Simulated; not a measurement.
**Pt: single-point calculation**

The run: single-point calculation of Pt (C2/m, 2 atoms in the cell). Method and program: DFT, PBE, all-electron PAW with datasets made for the crystal, scalar-relativistic.

The structure was built on a prototype by a generator; it need not be a known phase. It belongs to a series of runs on one base structure; here: shortest bond scaled by 0.7, crystal datasets.

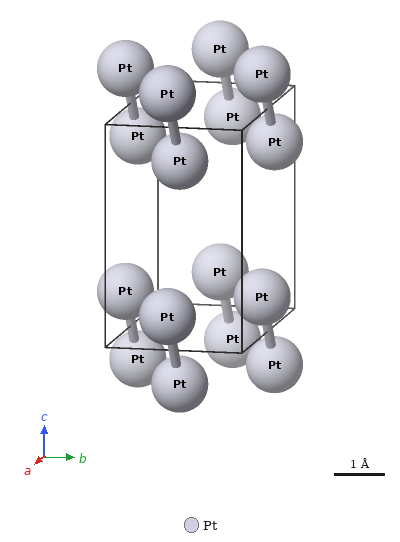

*The input geometry (ball-and-stick view of the cell 2 times as large as that of the calculation, set on its symmetry axes, seen slightly off an axis). An atom can appear more than once, as a periodic image.*

Near neighbours in the periodic cell (some may lie outside the picture): Pt has 1 Pt at 1.96 Å.

Input file
```yaml
crystal:
  lattice:
    - [2.8157965965, 0.0, 0.0]
    - [-1.4078982983, 2.4385513845, 0.0]
    - [0.0, 0.0, 4.5615904864]
  atoms:
    - { symbol: Pt, position: [0.2333333333, 0.6166666667, 0.175] }
    - { symbol: Pt, position: [0.7666666667, 0.3833333333, 0.825] }
kpoints:
  mp_grid: { grid: [12, 12, 7] }
scf:
  occupations: { method: fermi_dirac, width: 0.05 }
hamiltonian:
  xc: pbe
  pseudopotentials: { kind: all_electron, datasets: crystal }
output:
  forces: true
  stress: true
  eigenvalues: true
  efg: { contact_densities: true }
```

Run on 1 thread of Arm Neoverse V1, 112 GiB of memory available, shared host.

Run as:
```bash
dft run input.yaml --threads 1 --pin off --max-ram 2048MiB --backend cpu --events-out ev --progress --plain --runs-dir out
```

The program's output
```
hamiltonian.pseudopotentials.datasets: crystal makes datasets for this crystal and solves the spheres of its atoms anew in each pass: cutoff 540.0 eV, the density's 2160.0 eV; recipe 1206be2c9667.33, for an error of 0.50 meV an atom under PBE, 1.0 meV for the cell; an energy difference from a run of another recipe may be off by several times the error for the cell, under r2SCAN by more, where some 0.1 meV an atom stays at smaller errors; Pt in spheres of 0.979 Å, 18 of its electrons in bands, 14 on its site; only band paths and densities of states list, in semicore columns, the levels of the semicore shells that are solved separately: 4f of Pt
Pt: output.efg is read without spin–orbit coupling, which moves field gradients at and beside such atoms by some per cent and up to a factor of two; PAW files take it under magnetization.noncollinear and magnetization.spin_orbit
Engine: dft, aarch64-unknown-linux-gnu
Pseudopotentials: kind: all_electron
Pseudopotential: Pt, paw, valence charge 32, recommended cutoff 540 eV (normal), crystal/all_electron/pbe/scalar/gaussian/Pt, Koelling and Harmon's equation, gaussian nucleus
Functional definition: PBE
  parameter kappa = 0.804
  parameter beta = 0.06672455060314922
  exchange = pbe_x(kappa = kappa, mu = beta*pi^2/3)
  correlation = pbe_c(beta = beta)
Error: memory limit exceeded: the `scf loop` phase needs 3.67 GiB against the run's memory maximum of 2.00 GiB; largest carriers: site augmentations 3.16 GiB, unmodelled-tail allowance 0.28 GiB, ion tables 0.10 GiB, wavefunctions 0.08 GiB, density mixer 0.02 GiB; this run sums exchange and correlation above basis.xc_grid: 1 (its plan line states the level, which a resume's fixed deck keeps): xc box scratch, where this phase holds it, is freed by typing basis.xc_grid: 1 where that is served, the dense box, on which forces and the stress change with where the atoms sit on the grid; above 1 it holds sets of fields, each of the dense FFT grid's size, one where xc_sum_sets_ram_shed is told, and more where that grid is small for the threads, which a lower --threads can ease, or where more sets divide its points along the first axis more evenly among the threads; basis.xc_grid: 2 can take less where it holds more than four sets; beside a kernel that the sum folds it holds no such fields, which stand under nonlocal-correlation fold; on files that bring a core charge a lower level frees more under converged xc re-evaluation or converged xc re-evaluation excess, where this phase holds it, and far more under ion tables or, behind the SCF, source scf tables, which hold that charge on the exchange–correlation grid, the cube of the level in points for each point of the dense grid (where the key is left out runs that use forces, runs that use the stress, dielectric runs by a finite field, finite-displacement phonons, runs of phonons.displacement_patterns under a GGA or a meta-GGA, phonons by method: dfpt, dielectric runs by the response, runs on support functions, runs on PAW files under a meta-GGA or a hybrid on one, runs at kind: all_electron or under a hybrid on a GGA, runs under a text's formulas of a gradient, and runs on PAW files that evaluate rPW86 or Becke's exchange or LYP's correlation can take a finer level, which can go by the root key accuracy; a number is taken as typed; a frozen pass over a finer state takes that state's level too); a lower level also moves a phonon response's frequencies, a U that a linear-response series measures and a field's Born charges, by the response (dielectric, § Limitations, in the input reference) or by a finite field; with basis.ecutrho_ratio left out a phonons.method: dfpt run under a GGA can take a denser grid at level 1, and more memory; under checkpoint.post_process_only, output.atomic_orbital_hamiltonian's pass stands at its saved state's level: that level is lowered only in the run that saves the state, and a lower --threads takes less chiefly on a dense grid that is small for the threads; wavefunction blocks cannot be spilled: a run that solves its atoms' spheres anew in each pass reads every wavefunction block at once
with nothing else changed it takes a maximum of at least 3.68 GiB, with nothing to spare, and 4.05 GiB leaves up to a tenth: --max-ram 4.05GiB where that set the maximum, else more of the term that did, and with no share typed, where 4.05 GiB is over 0.88 of the host's memory or its container's limit, a share of 0.88 or more that holds the maximum too (--max-ram-frac F), where one does; The budget is ten elevenths of this run's memory maximum, which was set by `override`, `--max-ram`. Only more of that lifts it, as far as the next of its terms, where there is one: `probe`, the memory found free on the host or within its container's limit (plus what this process already holds); `hard-limit-fraction`, `--max-ram-frac`'s share of the host's memory or its container's limit, at most the whole. Or run on fewer --threads (every phase holds memory for each worker), or reduce the deck (k-points, bands, cutoff, basis.xc_grid; a resume cannot: its deck is fixed); --dry-run prints the memory plan (there is none under scf.eigensolver.kind: dense, nor of a phonons: deck that is refused for the q-mesh of its integrals; under relax.cell it leaves out what runs after the relaxation; the manual's page Python interface lists what else it leaves out, under The engine at run.memory_plan())
```

What the run reported

| quantity | value |
| --- | --- |
| outcome | refused by the program |
| space group (tolerance 0.01 Å) | C2/m (12) |

What went wrong

The program refused the input: “memory limit exceeded: the `scf loop` phase needs 3.67 GiB against the run's memory maximum of 2.00 GiB; largest carriers: site augmentations 3.16 GiB, unmodelled-tail allowance 0.28 GiB, ion tables 0.10 GiB, wavefunctions 0.08 GiB, density mixer 0.02 GiB …”

Cost: the run behind this (2 atoms in its input) lasted 0.56 s of wall time on one thread of Arm Neoverse V1. The machine was shared with other jobs. The program was a development build.
